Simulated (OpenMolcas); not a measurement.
## Multiconfigurational calculation for Pr³⁺ complex

System: Pr³⁺ with 6 ligands (F; octahedron, 2.38 Å), neutralised by 6 outer point charges of +0.5 e, whose field is part of the energies.
Method: state-averaged CASSCF, active space 2 electrons in the shell 4f, basis ANO-RCC-VDZP on the metal and ANO-RCC-VDZP on the ligands, DKH2 scalar Hamiltonian, spin-orbit coupling by RASSI with atomic mean-field integrals (OpenMolcas).

### Input
```
&GATEWAY
Coord
7

Pr 0.0 0.0 0.0
F 2.380000 0.000000 0.000000
F 0.000000 2.380000 0.000000
F -2.380000 0.000000 0.000000
F 0.000000 -2.380000 0.000000
F 0.000000 0.000000 2.380000
F 0.000000 0.000000 -2.380000
Basis=Pr.ANO-RCC-VDZP,F.ANO-RCC-VDZP
Group=XYZ
NoMove
AngMom=0.0 0.0 0.0
AMFI
RICD
XField
3 Angstrom 0
4.780000 0.000000 0.000000 0.500000
0.000000 4.780000 0.000000 0.500000
0.000000 0.000000 4.780000 0.500000
&SEWARD
&RASSCF
FileOrb=start.orb
Symmetry=1
Spin=3
nActEl=2 0 0
Inactive=30 27
Ras2=0 7
CIRoot=21 21 1
SDav=21
CIMx=300
Iter=150 100
PrWF=0.3
OrbListing=Nothing
MaxOrb=0
LevShft=1.0
>>> COPY $Project.JobIph JOB001
&RASSCF
FileOrb=start.orb
Symmetry=1
Spin=1
nActEl=2 0 0
Inactive=30 27
Ras2=0 7
CIRoot=28 28 1
SDav=28
CIMx=300
Iter=150 100
PrWF=0.3
OrbListing=Nothing
MaxOrb=0
CIOnly
LevShft=1.0
>>> COPY $Project.JobIph JOB002
&RASSI
NrOfJobIphs=2 21 27
1 2 3 4 5 6 7 8 9 10 11 12 13 14 15 16 17 18 19 20 21
1 2 3 4 5 6 7 8 9 10 11 12 13 14 15 16 17 18 19 20 21 22 23 24 25 26 27
IphNames
JOB001
JOB002
EJob
SpinOrbit
DIPRint=1.0
SOCoupling=1000.0
Subsets=2
Property=9
'ANGMOM' 1 'ANGMOM' 2 'ANGMOM' 3 'MLTPL  1' 1 'MLTPL  1' 2 'MLTPL  1' 3
'AMFI' 1 'AMFI' 2 'AMFI' 3
SOProperty=3
'ANGMOM' 1 'ANGMOM' 2 'ANGMOM' 3
```

The file start.orb holds starting orbitals from an earlier step. A driver script formed the levels outside the program, from RASSI's spin-orbit matrix and the active-space energies, averaged over the components of each term or state.

Hardware: 1 thread of Arm Neoverse V1, 24 GiB of memory available, shared host.

Run as:
```bash
OMP_NUM_THREADS=1 MOLCAS_MEM=2457 MOLCAS_PROJECT=a pymolcas a.inp > a.log  # once for each step of the input, in one work folder
```

### Log (extracts)
```
--- SEWARD ---
Basis set label: PR.ANO-RCC...7S6P4D2F1G.

      Electronic valence basis set:
      ------------------
      Associated Effective Charge  59.000000 au
      Associated Actual Charge     59.000000 au
      Nuclear Model: Point charge

      Shell  nPrim  nBasis  Cartesian Spherical Contaminant
         s      25       7        X
         p      22       6        X
         d      15       4                 X
         f      11       2                 X
         g       4       1                 X
                  Relativistic Douglas-Kroll-Hess integrals:
                    - DKH order of Hamiltonian: 2
                    - DKH order of Properties : 0
                  Atomic mean-field integrals
--- RASSCF ---
Wave function specifications:
      -----------------------------

      Number of closed shell electrons         114
      Number of electrons in active shells       2
      Max number of holes in RAS1 space          0
      Max nr of electrons in RAS3 space          0
      Number of inactive orbitals               57
      Number of active orbitals                  7
      Number of secondary orbitals              88
      Spin quantum number                      1.0
      State symmetry                             1
Orbital specifications:
      -----------------------

      Symmetry species                           1   2
                                                ag  au
      Frozen orbitals                            0   0
      Inactive orbitals                         30  27
      Active orbitals                            0   7
      RAS1 orbitals                              0   0
      RAS2 orbitals                              0   7
      RAS3 orbitals                              0   0
      Secondary orbitals                        48  40
      Deleted orbitals                           0   0
      Number of basis functions                 78  74
      Number of CSFs                            21
      Number of root(s) required                21
      Iter CI   SX   CI       RASSCF       Energy    max ROT     max BLB   max BLB  Level Ln srch  Step   QN
          iter iter root      energy       change     param      element    value   shift minimum  type update
 Nr of preliminary CI iterations:   1
      Total energies have been shifted. Add                -9000.00 au
        1   1    9    0  -827.54288307    0.00E+00  -6.01E-02   25  67 2 -3.38E-01*  0.74   0.00    SX    NO
        2   1    9    0  -828.32176383   -7.79E-01* -2.98E-02   30  33 1  1.09E-01*  0.92   0.00    SX    NO
        3   1    8    0  -828.36961517   -4.79E-02* -1.52E-02   30  33 1  5.63E-02*  0.95   0.00    SX    NO
        4   1    8    0  -828.38028135   -1.07E-02* -9.09E-03   30  33 1  3.40E-02*  0.96   0.00    SX    NO
        5   1    8    0  -828.38376515   -3.48E-03* -1.21E-02   30  33 1  2.02E-02*  0.97   2.42    LS   YES
        6   1    8    0  -828.38559396   -1.83E-03*  1.31E-03   10  42 2 -4.47E-03*  0.98   1.07    QN   YES
        7   1    7    0  -828.38574632   -1.52E-04*  1.01E-03   24  66 2 -2.57E-03*  0.98   1.78    LS   YES
        8   1    7    0  -828.38578220   -3.59E-05*  5.03E-04   14  48 2 -1.33E-03*  0.98   1.01    QN   YES
        9   1    7    0  -828.38579665   -1.44E-05*  3.92E-04   15  42 2 -6.82E-04*  0.98   1.45    QN   YES
       10   1    6    0  -828.38580094   -4.29E-06* -2.56E-04   24  66 2  3.50E-04*  0.98   1.38    QN   YES
       11   1    6    0  -828.38580204   -1.11E-06* -1.08E-04   14  48 2  1.58E-04*  0.98   1.37    QN   YES
       12   1    5    0  -828.38580228   -2.36E-07*  3.32E-05   10  42 2  6.91E-05   0.98   1.26    QN   YES
       13   1    5    0  -828.38580231   -3.41E-08* -1.03E-05   10  42 2  2.17E-05   0.98   1.27    QN   YES
       14   1    4    0  -828.38580232   -5.18E-09  -3.39E-06   14  48 2 -8.55E-06   0.98   1.24    QN   YES
      Convergence after 14 iterations
       15   1    4    0  -828.38580232   -9.55E-10  -3.39E-06   12  31 2 -3.25E-06   0.98   1.24    QN   YES
      Natural orbitals and occupation numbers for root  1
      sym 2:   0.556956   0.434122   0.008922   0.000000   0.008922   0.434122   0.556956
      Natural orbitals and occupation numbers for root  2
      sym 2:   0.008293   0.436704   0.555003  -0.000000   0.555003   0.008293   0.436704
      Natural orbitals and occupation numbers for root  3
      sym 2:   0.618154   0.335797   0.000000   0.046049   0.335797   0.618154   0.046049
::    RASSCF root number  1 Total energy:  -9828.41493658
::    RASSCF root number  2 Total energy:  -9828.41493658
::    RASSCF root number  3 Total energy:  -9828.41493658
::    RASSCF root number  4 Total energy:  -9828.41297769
::    RASSCF root number  5 Total energy:  -9828.41297769
::    RASSCF root number  6 Total energy:  -9828.41297769
::    RASSCF root number  7 Total energy:  -9828.41169353
::    RASSCF root number  8 Total energy:  -9828.41169353
::    RASSCF root number  9 Total energy:  -9828.41135351
::    RASSCF root number 10 Total energy:  -9828.41135351
::    RASSCF root number 11 Total energy:  -9828.41135351
::    RASSCF root number 12 Total energy:  -9828.38665650
::    RASSCF root number 13 Total energy:  -9828.38665650
::    RASSCF root number 14 Total energy:  -9828.38665650
::    RASSCF root number 15 Total energy:  -9828.38525744
::    RASSCF root number 16 Total energy:  -9828.38525744
::    RASSCF root number 17 Total energy:  -9828.38525744
::    RASSCF root number 18 Total energy:  -9828.38406011
::    RASSCF root number 19 Total energy:  -9828.28695212
::    RASSCF root number 20 Total energy:  -9828.28695212
::    RASSCF root number 21 Total energy:  -9828.28695212
--- RASSCF ---
Wave function specifications:
      -----------------------------

      Number of closed shell electrons         114
      Number of electrons in active shells       2
      Max number of holes in RAS1 space          0
      Max nr of electrons in RAS3 space          0
      Number of inactive orbitals               57
      Number of active orbitals                  7
      Number of secondary orbitals              88
      Spin quantum number                      0.0
      State symmetry                             1
Orbital specifications:
      -----------------------

      Symmetry species                           1   2
                                                ag  au
      Frozen orbitals                            0   0
      Inactive orbitals                         30  27
      Active orbitals                            0   7
      RAS1 orbitals                              0   0
      RAS2 orbitals                              0   7
      RAS3 orbitals                              0   0
      Secondary orbitals                        48  40
      Deleted orbitals                           0   0
      Number of basis functions                 78  74
      Number of CSFs                            28
      Number of root(s) required                28
      Iter CI   SX   CI       RASSCF       Energy    max ROT     max BLB   max BLB  Level Ln srch  Step   QN
          iter iter root      energy       change     param      element    value   shift minimum  type update
 Nr of preliminary CI iterations:   1
        1   1    0    0 -9828.32247251    0.00E+00   0.00E+00   31  38 2 -5.05E-03*  0.00   0.00    SX    NO
      Natural orbitals and occupation numbers for root  1
      sym 2:   0.047487   0.407877   0.069464   0.158258   0.000000   1.081656   0.235258
      Natural orbitals and occupation numbers for root  2
      sym 2:   0.742598   0.000000   0.113394   0.033377   0.914472   0.060042   0.136116
      Natural orbitals and occupation numbers for root  3
      sym 2:   0.119398   0.626785   0.253817   0.000000   0.119398   0.626785   0.253817
::    RASSCF root number  1 Total energy:  -9828.38326161
::    RASSCF root number  2 Total energy:  -9828.38326161
::    RASSCF root number  3 Total energy:  -9828.38305405
::    RASSCF root number  4 Total energy:  -9828.38305405
::    RASSCF root number  5 Total energy:  -9828.38305405
::    RASSCF root number  6 Total energy:  -9828.38289811
::    RASSCF root number  7 Total energy:  -9828.38038284
::    RASSCF root number  8 Total energy:  -9828.38038284
::    RASSCF root number  9 Total energy:  -9828.38038284
::    RASSCF root number 10 Total energy:  -9828.31943679
::    RASSCF root number 11 Total energy:  -9828.31943679
::    RASSCF root number 12 Total energy:  -9828.31943679
::    RASSCF root number 13 Total energy:  -9828.31566565
::    RASSCF root number 14 Total energy:  -9828.31566565
::    RASSCF root number 15 Total energy:  -9828.30013331
::    RASSCF root number 16 Total energy:  -9828.29956775
::    RASSCF root number 17 Total energy:  -9828.29956775
::    RASSCF root number 18 Total energy:  -9828.29956775
::    RASSCF root number 19 Total energy:  -9828.29888184
::    RASSCF root number 20 Total energy:  -9828.29888184
::    RASSCF root number 21 Total energy:  -9828.29888184
::    RASSCF root number 22 Total energy:  -9828.29654274
::    RASSCF root number 23 Total energy:  -9828.29527951
::    RASSCF root number 24 Total energy:  -9828.29527951
::    RASSCF root number 25 Total energy:  -9828.29527951
::    RASSCF root number 26 Total energy:  -9828.29481027
::    RASSCF root number 27 Total energy:  -9828.29481027
::    RASSCF root number 28 Total energy:  -9828.13237300
--- RASSI ---
SPIN-FREE ENERGIES:
  (Shifted by EMIN (a.u.) =      -9828.4149365833)

 SF State       Relative EMIN(au)   Rel lowest level(eV)    D:o, cm**(-1)

     1             0.0000000000        0.0000000000              0.0000
     2             0.0000000000        0.0000000000              0.0000
     3             0.0000000000        0.0000000000              0.0000
     4             0.0019588954        0.0533042584            429.9278
     5             0.0019588954        0.0533042584            429.9278
     6             0.0019588954        0.0533042584            429.9278
     7             0.0032430531        0.0882479692            711.7679
     8             0.0032430531        0.0882479692            711.7679
     9             0.0035830755        0.0975004506            786.3942
    10             0.0035830755        0.0975004506            786.3942
    11             0.0035830755        0.0975004506            786.3942
    12             0.0282800843        0.7695402974           6206.7611
    13             0.0282800843        0.7695402974           6206.7611
    14             0.0282800843        0.7695402974           6206.7611
    15             0.0296791398        0.8076105362           6513.8183
    16             0.0296791398        0.8076105362           6513.8183
    17             0.0296791398        0.8076105362           6513.8183
    18             0.0308764713        0.8401915867           6776.6022
    22             0.0316749802        0.8619201211           6951.8546
    23             0.0316749802        0.8619201211           6951.8546
    24             0.0318825362        0.8675680061           6997.4079
    25             0.0318825362        0.8675680061           6997.4079
    26             0.0318825362        0.8675680061           6997.4079
    27             0.0320384849        0.8718115874           7031.6347
    28             0.0345537468        0.9402553495           7583.6708
    29             0.0345537468        0.9402553495           7583.6708
    30             0.0345537468        0.9402553495           7583.6708
    31             0.0954998049        2.5986820765          20959.7845
    32             0.0954998049        2.5986820765          20959.7845
    33             0.0954998049        2.5986820765          20959.7845
    34             0.0992709410        2.7012999175          21787.4532
    35             0.0992709410        2.7012999175          21787.4532
    36             0.1148032846        3.1239565201          25196.4086
    37             0.1153688398        3.1393460597          25320.5336
    38             0.1153688398        3.1393460597          25320.5336
    39             0.1153688398        3.1393460597          25320.5336
    40             0.1160547523        3.1580106911          25471.0740
    41             0.1160547523        3.1580106911          25471.0740
    42             0.1160547523        3.1580106911          25471.0740
    43             0.1183938456        3.2216606617          25984.4456
Eigenvalues of complex Hamiltonian:
   -----------------------------------
  (Shifted by EMIN (a.u.) =      -9828.4149365833)

 SO State       Relative EMIN(au)   Rel lowest level(eV)    D:o, cm**(-1)

     1            -0.0120057433        0.0000000000              0.0000
     2            -0.0108148692        0.0324053327            261.3666
     3            -0.0108148692        0.0324053329            261.3666
     4            -0.0108148693        0.0324053322            261.3666
     5            -0.0099295951        0.0564948699            455.6619
     6            -0.0099295951        0.0564948695            455.6619
     7            -0.0086092148        0.0924242472            745.4518
     8            -0.0086092148        0.0924242470            745.4518
     9            -0.0086092148        0.0924242471            745.4518
    10            -0.0007955541        0.3050447859           2460.3521
    11            -0.0007955541        0.3050447859           2460.3521
    12            -0.0007955541        0.3050447867           2460.3521
    13            -0.0002384931        0.3202031891           2582.6129
    14            -0.0002384931        0.3202031894           2582.6129
    15            -0.0002384931        0.3202031896           2582.6129
    16             0.0009278914        0.3519421277           2838.6047
    17             0.0009278914        0.3519421281           2838.6047
    18             0.0013744333        0.3640931515           2936.6093
    19             0.0013744333        0.3640931515           2936.6093
    20             0.0013744333        0.3640931515           2936.6093
    21             0.0095584038        0.5867903334           4732.7832
    22             0.0095584037        0.5867903327           4732.7832
    23             0.0098182266        0.5938604722           4789.8077
    24             0.0098182265        0.5938604715           4789.8077
    25             0.0098182266        0.5938604722           4789.8077
    26             0.0108843148        0.6228702109           5023.7871
    27             0.0118344952        0.6487259372           5232.3276
    28             0.0118344952        0.6487259372           5232.3275
    29             0.0118344952        0.6487259373           5232.3276
    30             0.0121952449        0.6585424349           5311.5029
    31             0.0121952448        0.6585424348           5311.5029
    32             0.0121952449        0.6585424349           5311.5029
    33             0.0124346688        0.6650574926           5364.0504
    34             0.0204453916        0.8830403634           7122.2008
    35             0.0204453915        0.8830403627           7122.2008
    36             0.0210308891        0.8989725645           7250.7027
    37             0.0210308891        0.8989725639           7250.7027
    38             0.0210308891        0.8989725637           7250.7027
    39             0.0265273870        1.0485398907           8457.0446
    40             0.0265273870        1.0485398907           8457.0446
    41             0.0265273870        1.0485398908           8457.0446
Weights of the five most important spin-orbit-free states for each spin-orbit state.

 SO State  Total energy (au)           Spin-free states, spin, and weights
 -------------------------------------------------------------------------------------------------------
    1        -0.012006       1 1.0  0.3250    2 1.0  0.3250    3 1.0  0.3250   27 0.0  0.0235    9 1.0  0.0003
    2        -0.010815       3 1.0  0.2445    1 1.0  0.1841    6 1.0  0.1816    4 1.0  0.1738    8 1.0  0.0922
    3        -0.010815       3 1.0  0.2484    2 1.0  0.1844    6 1.0  0.1815    5 1.0  0.1737    8 1.0  0.0763
    4        -0.010815       1 1.0  0.2487    2 1.0  0.2442    5 1.0  0.1816    4 1.0  0.1815    7 1.0  0.1120
    5        -0.009930       5 1.0  0.3262    6 1.0  0.2602   11 1.0  0.1287    1 1.0  0.0625   10 1.0  0.0556
    6        -0.009930       4 1.0  0.3896    6 1.0  0.1335    9 1.0  0.1049   10 1.0  0.1031    5 1.0  0.0675
    7        -0.008609       8 1.0  0.3848   10 1.0  0.2811   11 1.0  0.2810   29 0.0  0.0233    1 1.0  0.0119
    8        -0.008609       7 1.0  0.3179    9 1.0  0.2809   11 1.0  0.2443    8 1.0  0.0700   10 1.0  0.0374
    9        -0.008609       9 1.0  0.2812    7 1.0  0.2608   10 1.0  0.2441    8 1.0  0.1271   11 1.0  0.0373
   10        -0.000796       3 1.0  0.2398    6 1.0  0.2159    4 1.0  0.2150    2 1.0  0.1224    1 1.0  0.1221
   11        -0.000796       3 1.0  0.2407    6 1.0  0.2159    5 1.0  0.2150    2 1.0  0.1235    1 1.0  0.1201
   12        -0.000796       1 1.0  0.2421    2 1.0  0.2384    4 1.0  0.2159    5 1.0  0.2159    7 1.0  0.0759
```

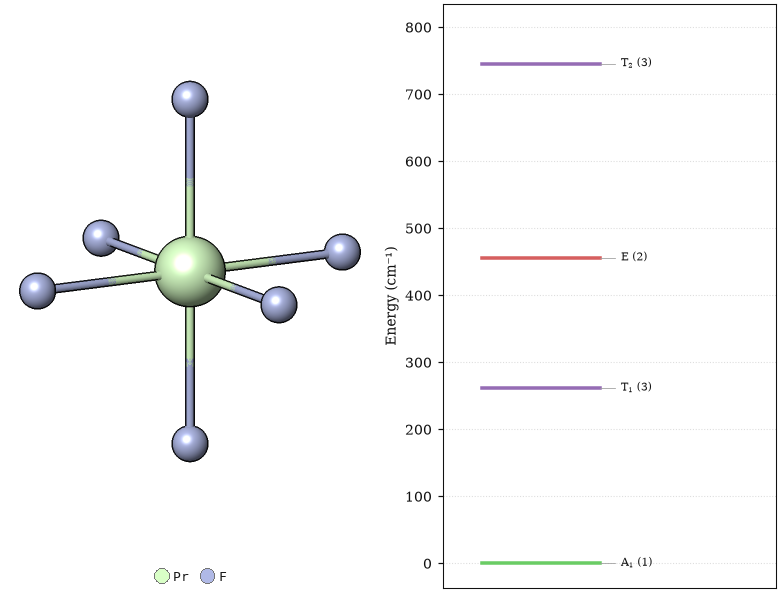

**Figure 1.** Pr³⁺ (4f²) with 6 ligands, F⁻, at 2.38 Å (arrangement: octahedron, Oh), neutralised by outer point charges of +0.5 e, and its levels. Labels give the representation in O, Td, D4 or D3 as the site allows (double group for half-integer spin) where it could be assigned and, in brackets, the degeneracy; spin-free states, where drawn, share the zero of the spin-orbit levels. The ground level is A₁, non-degenerate, 98 % from states of spin multiplicity 3 (of the 28 states of multiplicity 1, 27 enter the spin-orbit step), effective J = 4.00, with |mJ| = 0 the largest share (58 %). The next level lies at 261 cm⁻¹ (T₁). The lowest J multiplet spreads over 745 cm⁻¹. The active orbitals hold 99 to 100 % metal character (Löwdin), and the Mulliken charge of the metal is +2.42.

### Summary

```tsv
quantity	value
outcome	converged
energy of the lowest spin-free term	−9828.41494 hartree
energy of the lowest spin-orbit level	−9828.42694 hartree
largest spread among components of a term	0.0 cm⁻¹
wall time	25 s
peak memory	0.6 GiB
```

### Notes

Without dynamic correlation the splittings between terms come out too large, often by 20 to 50 %. Limits: distances are set from ionic radii, not optimised.
